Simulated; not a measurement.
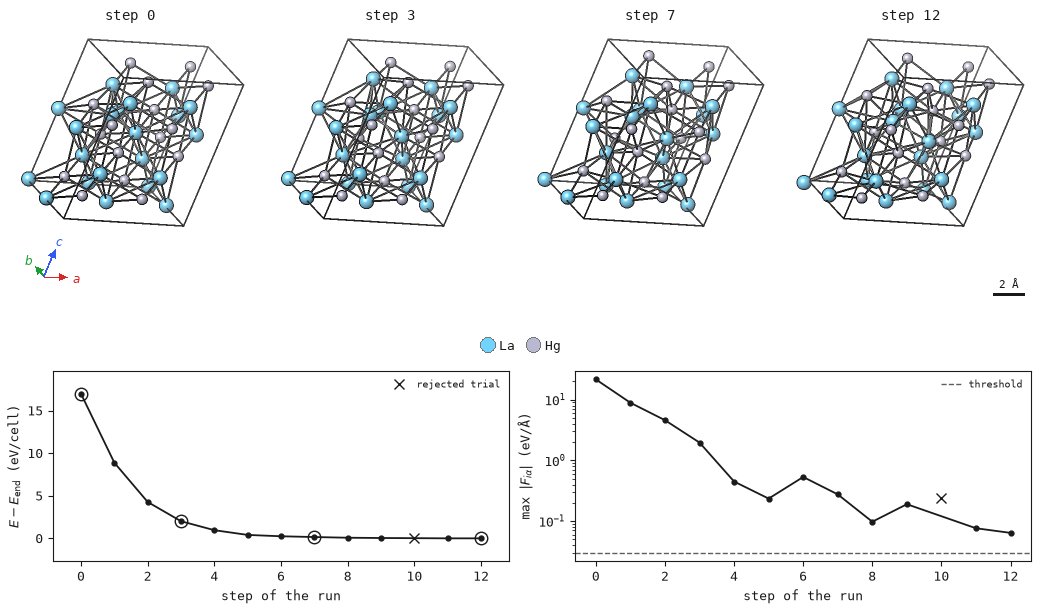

Frames of a relaxation of a defect cell of composition La17Hg16, marked on the history of the run. Style: ball-and-stick. Shown: the cell of the calculation, reduced to other axes (origin shifted), from a free direction. Lengths and directions refer to the drawn axes.

Atoms near the defect were shaken at random by about 0.05 Å in each direction, so part of the fall in energy undoes that.

The calculation used DFT PBEsol, scalar-relativistic, plane waves, PAW.

Input file:
```yaml
crystal:
  lattice:
    - [0.0, 7.6809892512, 7.6809892512]
    - [-7.6809892512, 7.6809892512, 0.0]
    - [-7.6809892512, 0.0, 7.6809892512]
  atoms:
    - { symbol: La, position: [0.0, 0.5, 0.5] }
    - { symbol: La, position: [0.5, 0.5, 0.5] }
    - { symbol: La, position: [0.75, 0.25, 0.25] }
    - { symbol: La, position: [0.0, 0.0, 0.5] }
    - { symbol: La, position: [0.0, 0.5, 0.0] }
    - { symbol: La, position: [0.25, 0.25, 0.25] }
    - { symbol: La, position: [0.5, 0.0, 0.5] }
    - { symbol: La, position: [0.5, 0.5, 0.0] }
    - { symbol: La, position: [0.75, 0.75, 0.25] }
    - { symbol: La, position: [0.75, 0.25, 0.75] }
    - { symbol: La, position: [0.0047131485, 0.0036522145, -0.0113905931] }
    - { symbol: La, position: [0.2486735236, 0.7482432017, 0.2498744691] }
    - { symbol: La, position: [0.25, 0.25, 0.75] }
    - { symbol: La, position: [0.5, 0.0, 0.0] }
    - { symbol: La, position: [0.75, 0.75, 0.75] }
    - { symbol: La, position: [0.25, 0.75, 0.75] }
    - { symbol: Hg, position: [0.625, 0.625, 0.625] }
    - { symbol: Hg, position: [0.125, 0.625, 0.625] }
    - { symbol: Hg, position: [0.375, 0.375, 0.375] }
    - { symbol: Hg, position: [0.625, 0.125, 0.625] }
    - { symbol: Hg, position: [0.625, 0.625, 0.125] }
    - { symbol: Hg, position: [0.875, 0.375, 0.375] }
    - { symbol: Hg, position: [0.125, 0.125, 0.625] }
    - { symbol: Hg, position: [0.125, 0.625, 0.125] }
    - { symbol: Hg, position: [0.375, 0.875, 0.375] }
    - { symbol: Hg, position: [0.375, 0.375, 0.875] }
    - { symbol: Hg, position: [0.625, 0.125, 0.125] }
    - { symbol: Hg, position: [0.875, 0.875, 0.375] }
    - { symbol: Hg, position: [0.875, 0.375, 0.875] }
    - { symbol: Hg, position: [0.1317021953, 0.1180973619, 0.1346073399] }
    - { symbol: Hg, position: [0.3749334597, 0.8755072662, 0.8720195553] }
    - { symbol: Hg, position: [0.875, 0.875, 0.875] }
    - { symbol: La, position: [0.1836521606, 0.9390829626, 0.0574379012] }
basis:
  ecutwfc: 420
  xc_grid: 2
kpoints:
  mp_grid: { grid: [3, 3, 3], shift: [0.0, 0.0, 0.0] }
hamiltonian:
  xc: pbesol
scf:
  occupations: { method: gaussian, width: 0.05 }
output:
  forces: true
  stress: false
  eigenvalues: true
relax:
  adjacent_minimum: "off"
  f_tol: 0.03
  max_steps: 40
```

Run as
```bash
dft run input.yaml --threads 8 --pin off --max-ram 14336MiB --backend cpu --events-out ev --progress --plain --runs-dir out
```

> Describe the path.

The run was cut off at its time limit before the relaxation converged, so the last structure is only a point on the way. The largest move is that of La11, 1.12 Å along [3 −3 −1]. By element the largest moves are La 1.12 Å, Hg 0.86 Å. The cell stays as it was. Among the contacts that change: La11–Hg31 3.284 → 5.051 Å, La11–Hg30 3.441 → 5.057 Å, La11–La12 3.882 → 5.298 Å, La12–La33 2.201 → 3.123 Å. Bonds break, among them: La11–Hg31 (3.28 → 5.05 Å), La11–La12 (3.88 → 5.30 Å). The energy falls by 16.972 eV per cell of the calculation in 11 accepted moves (12 points after the start). Largest force component: 22 eV/Å at the start, 0.064 eV/Å at the end. The line search rejected the trial step at point 10 of the run. From step 0 to 3: Hg atoms move most (0.51 Å), energy −14.961 eV per cell of the calculation. From step 3 to 7: La15 moves most (0.56 Å), energy −1.856 eV per cell of the calculation. From step 7 to 12: Hg atoms move most (0.46 Å), energy −0.154 eV per cell of the calculation.

| step | E − E(0), meV/atom | largest force component, eV/Å | note |
| --- | --- | --- | --- |
| 0 | 0.00 | 21.5393 |  |
| 1 | -245.21 | 8.8803 |  |
| 2 | -384.92 | 4.5852 |  |
| 3 | -453.37 | 1.9615 |  |
| 4 | -485.26 | 0.4479 |  |
| 5 | -502.09 | 0.2345 |  |
| 6 | -506.89 | 0.5320 |  |
| 7 | -509.62 | 0.2751 |  |
| 8 | -512.07 | 0.0975 |  |
| 9 | -513.04 | 0.1894 |  |
| 10 | -512.75 | 0.2378 | rejected |
| 11 | -514.25 | 0.0761 |  |
| 12 | -514.29 | 0.0639 |  |

The PBEsol relaxation behind this (33 atoms in its input) was stopped at its time limit after 34 min of wall time on 8 threads of Arm Neoverse V2, with a peak memory of 9.9 GiB. The host was shared, so the time is rough. The program was a development build.
